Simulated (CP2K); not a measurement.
**CH7AlO2Si (SMILES O[SiH2][CH](O)[AlH2]): AM1**

What is the vertical singlet–triplet gap of CH7AlO2Si at AM1? 

The results are computed with CP2K 2026.2.

5 further runs of the same task are left out: 2 that didn't finish, 3 set aside as unsound or not needed.

## 1. The system as given

CH7AlO2Si: 12 atoms, total charge 0, spin state singlet. SMILES: `O[SiH2][CH](O)[AlH2]`. Geometry: a rough force-field guess. This is one conformer, not always the lowest.

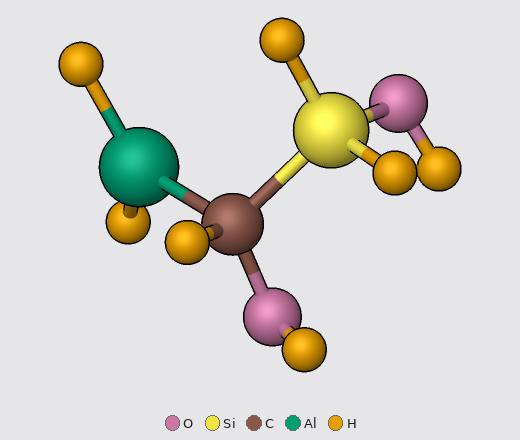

Viewed from a chosen angle; oxygen pink, silicon yellow, carbon brown, aluminium teal, hydrogen amber.

## 2. Energy and forces at AM1

molecule.xyz reads:

```xyz
12

O     -2.041700     0.376800     0.510100
Si    -0.574800     0.050000     1.207500
C      0.741600     0.103700    -0.109200
O      0.878300     1.369200    -0.716000
Al     0.404800    -1.295300    -1.490700
H     -2.010000     1.381800     0.209700
H     -0.241200     1.042100     2.259200
H     -0.585100    -1.270900     1.803200
H      1.761000    -0.113700     0.413900
H      1.247100     1.978400    -0.049600
H      0.290100    -2.822400    -1.024000
H      0.206800    -0.854900    -2.980000
```

calc.inp reads:

```
&GLOBAL
   PROJECT_NAME calc
   RUN_TYPE ENERGY_FORCE
   PRINT_LEVEL MEDIUM
&END GLOBAL

&FORCE_EVAL
   METHOD QUICKSTEP
   &DFT
      &QS
         METHOD AM1
         EPS_DEFAULT 1.0E-10
         &SE
            &COULOMB
               CUTOFF [angstrom] 50
               RC_RANGE [angstrom] 0
            &END COULOMB
            &EXCHANGE
               CUTOFF [angstrom] 50
               RC_RANGE [angstrom] 0
            &END EXCHANGE
         &END SE
      &END QS
      &POISSON
         PERIODIC NONE
         POISSON_SOLVER ANALYTIC
      &END POISSON
      &SCF
         SCF_GUESS ATOMIC
         EPS_SCF 1.0E-07
         MAX_SCF 30
         &OT
            MINIMIZER DIIS
            PRECONDITIONER FULL_ALL
         &END OT
         &OUTER_SCF
            EPS_SCF 1.0E-07
            MAX_SCF 10
         &END OUTER_SCF
      &END SCF
      &PRINT
         &MOMENTS
            PERIODIC F
            REFERENCE COM
            MAX_MOMENT 1
         &END MOMENTS
         &MO_CUBES
            NLUMO 5
            NHOMO -1
            WRITE_CUBE F
         &END MO_CUBES
         &HIRSHFELD OFF
         &END HIRSHFELD
      &END PRINT
   &END DFT
   &SUBSYS
      &CELL
         ABC 11.8 12.8 13.2
         PERIODIC NONE
      &END CELL
      &TOPOLOGY
         COORD_FILE_NAME molecule.xyz
         COORD_FILE_FORMAT XYZ
         &CENTER_COORDINATES
         &END CENTER_COORDINATES
      &END TOPOLOGY
   &END SUBSYS
   &PRINT
      &FORCES ON
      &END FORCES
   &END PRINT
&END FORCE_EVAL
```

Command:

```console
OMP_NUM_THREADS=1 cp2k.psmp -i calc.inp -o calc.out
```

The log of the run, shortened:

```text
CP2K| version string:                                       CP2K version 2026.2
[...]
 GLOBAL| Method name                                                        CP2K
[...]
 GLOBAL| Run type                                                   ENERGY_FORCE
[...]
                             - Atoms:                                         12
[...]
                             - Spherical basis functions:                     27
[...]
 Number of electrons:                                                         30
[...]
     1 OT DIIS     0.15E+00    0.0     0.40393849       -30.1558491275 -3.02E+01
[...]
    13 OT DIIS     0.15E+00    0.0     0.00000009       -36.6931379107 -1.23E-11
  *** SCF run converged in    13 steps ***
  Core-core repulsion energy [eV]:                           2055.94074169017085
  Core Hamiltonian energy [eV]:                             -1601.64967788947661
  Two-electron integral energy [eV]:                        -2905.52424878199417
  Electronic energy [eV]:                                   -3054.41180228047369
  Total energy [eV]:                                         -998.47106059030307
  Atomic reference energy [eV]:                               994.75105806536908
  Heat of formation [kcal/mol]:                               -85.78530295777774
[...]
 SE_DIPOLE| Moment [Debye]         -1.34253463      -0.54895315      -1.34039085
 SE_DIPOLE| Derivative [a.u.]       0.00000000       0.00000000       0.00000000
 *** WARNING in qs_scf_post_se.F:140 :: Printing of MO cube files not ***
 *** implemented for Semi-Empirical method.                           ***
 ENERGY| Total FORCE_EVAL ( QS ) energy [hartree]            -36.693137910725909
 FORCES| Atomic forces [hartree/bohr]
 FORCES|   Atom     x               y               z               |f|
 FORCES|      1 -6.44068225E-02  8.21309840E-02 -4.75635522E-02   1.14699733E-01
 FORCES|      2  7.53506744E-02 -1.56085743E-02  3.21076277E-02   8.33801624E-02
 FORCES|      3  1.72621136E-02 -2.26930306E-02  1.66104423E-03   2.85606945E-02
 FORCES|      4 -3.24109659E-03  2.62967547E-03 -4.80799274E-03   6.36684336E-03
 FORCES|      5  6.06408109E-04  3.68843936E-03  6.46717483E-03   7.46971659E-03
 FORCES|      6 -1.08010295E-02 -6.04832846E-02  1.33167955E-02   6.28667400E-02
 FORCES|      7 -5.17233639E-04 -5.00343730E-03 -6.12378086E-03   7.92480962E-03
 FORCES|      8 -1.27725775E-03 -2.67657342E-03  1.68964633E-03   3.41325905E-03
 FORCES|      9 -1.90778151E-02 -6.07001349E-03 -1.46101059E-02   2.47843355E-02
 FORCES|     10 -2.52935302E-03 -5.20393482E-03 -3.30370609E-03   6.66281009E-03
 FORCES|     11  3.69998450E-03  3.90259999E-02 -1.03332923E-02   4.05400479E-02
 FORCES|     12  4.93142751E-03 -9.73625006E-03  3.15001415E-02   3.33372533E-02
 FORCES| Sum    -7.84095011E-16  6.10622664E-16 -1.44328993E-15
[...]
```

It took 2 s on 1 thread of Intel Xeon Platinum 8488C (Sapphire Rapids), shared host; peak memory 0.19 GiB.

## 3. The triplet, same level

molecule.xyz is that of step 2.

job.inp reads:

```
&FORCE_EVAL
 METHOD Quickstep
 &DFT
  CHARGE 0
  MULTIPLICITY 3
  UNRESTRICTED_KOHN_SHAM T
  &QS
   METHOD AM1
   EPS_DEFAULT 1.0E-10
   &SE
    &COULOMB
     CUTOFF [angstrom] 50
     RC_RANGE [angstrom] 0
    &END COULOMB
    &EXCHANGE
     CUTOFF [angstrom] 50
     RC_RANGE [angstrom] 0
    &END EXCHANGE
   &END SE
  &END QS
  &POISSON
   PERIODIC NONE
   POISSON_SOLVER ANALYTIC
  &END POISSON
  &SCF
   SCF_GUESS ATOMIC
   EPS_SCF 1.0E-07
   MAX_SCF 80
   ADDED_MOS 2
   &DIAGONALIZATION
    ALGORITHM STANDARD
   &END DIAGONALIZATION
   &MIXING
    METHOD DIRECT_P_MIXING
    ALPHA 0.4
   &END MIXING
  &END SCF
  &PRINT
   &MOMENTS
    PERIODIC F
    REFERENCE COM
    MAX_MOMENT 1
   &END MOMENTS
   &MO ON
    ENERGIES T
    OCCUPATION_NUMBERS T
    NDIGITS 6
    &EACH
     QS_SCF 0
    &END EACH
    ADD_LAST NUMERIC
   &END MO
   &HIRSHFELD OFF
   &END HIRSHFELD
  &END PRINT
 &END DFT
 &SUBSYS
  &CELL
   ABC [angstrom] 11.8 12.8 13.2
   PERIODIC NONE
  &END CELL
  &TOPOLOGY
   COORD_FILE_NAME molecule.xyz
   COORD_FILE_FORMAT XYZ
   &CENTER_COORDINATES
   &END CENTER_COORDINATES
  &END TOPOLOGY
 &END SUBSYS
 &PRINT
  &FORCES ON
  &END FORCES
 &END PRINT
&END FORCE_EVAL

&GLOBAL
 PROJECT job
 RUN_TYPE ENERGY_FORCE
 PRINT_LEVEL MEDIUM
&END GLOBAL
```

Command:

```console
OMP_NUM_THREADS=1 cp2k.psmp job.inp > job.out
```

The log of the run, shortened:

```text
CP2K| version string:                                       CP2K version 2026.2
[...]
 GLOBAL| Method name                                                        CP2K
[...]
 GLOBAL| Run type                                                   ENERGY_FORCE
[...]
                             - Atoms:                                         12
[...]
                             - Spherical basis functions:                     27
[...]
 Number of electrons:                                                         16
[...]
     1 P_Mix/Diag. 0.40E+00    0.0     0.38942113       -30.0280948866 -3.00E+01
[...]
    60 DIIS/Diag.  0.52E-07    0.0     0.00000010       -36.5752809546 -2.13E-14
  *** SCF run converged in    60 steps ***
  Core-core repulsion energy [eV]:                           2055.94074169017085
  Core Hamiltonian energy [eV]:                             -1588.64104218112925
  Two-electron integral energy [eV]:                        -2925.12741845085475
  Electronic energy [eV]:                                   -3051.20475140655662
  Total energy [eV]:                                         -995.26400971638589
  Atomic reference energy [eV]:                               994.75105806536908
  Heat of formation [kcal/mol]:                               -11.82894702092965
[...]
 SE_DIPOLE| Moment [Debye]         -1.33416700      -5.27906113      -5.75677363
 SE_DIPOLE| Derivative [a.u.]       0.00000000       0.00000000       0.00000000
 ENERGY| Total FORCE_EVAL ( QS ) energy [hartree]            -36.575280954576982
[...]
```

It took 1.5 s on 1 thread of Intel Xeon Platinum 8488C (Sapphire Rapids), shared host; peak memory 0.19 GiB.

## 4. Outcome

Level: AM1.

| quantity | value |
| --- | --- |
| singlet: total energy | -36.69314 Eh |
| singlet: dipole moment | 1.97 D |
| singlet: heat of formation at this unrelaxed shape | -85.8 kcal/mol |
| singlet: largest force on an atom | 5.898 eV/Å |
| triplet: total energy | -36.57528 Eh |
| triplet: dipole moment | 7.92 D |
| triplet: HOMO energy (highest over α and β) | -6.21 eV |
| triplet: LUMO energy (lowest over α and β) | -3.94 eV |
| triplet: heat of formation at this unrelaxed shape | -11.8 kcal/mol |
| triplet: largest force on an atom | 5.423 eV/Å |
| vertical energy of the triplet above the singlet | 3.207 eV |

**Reading.** At this shape the triplet lies 3.21 eV (309 kJ/mol) above the singlet. The largest force (singlet) is 5.90 eV/Å: the shape isn't a stationary point for this species at this level.
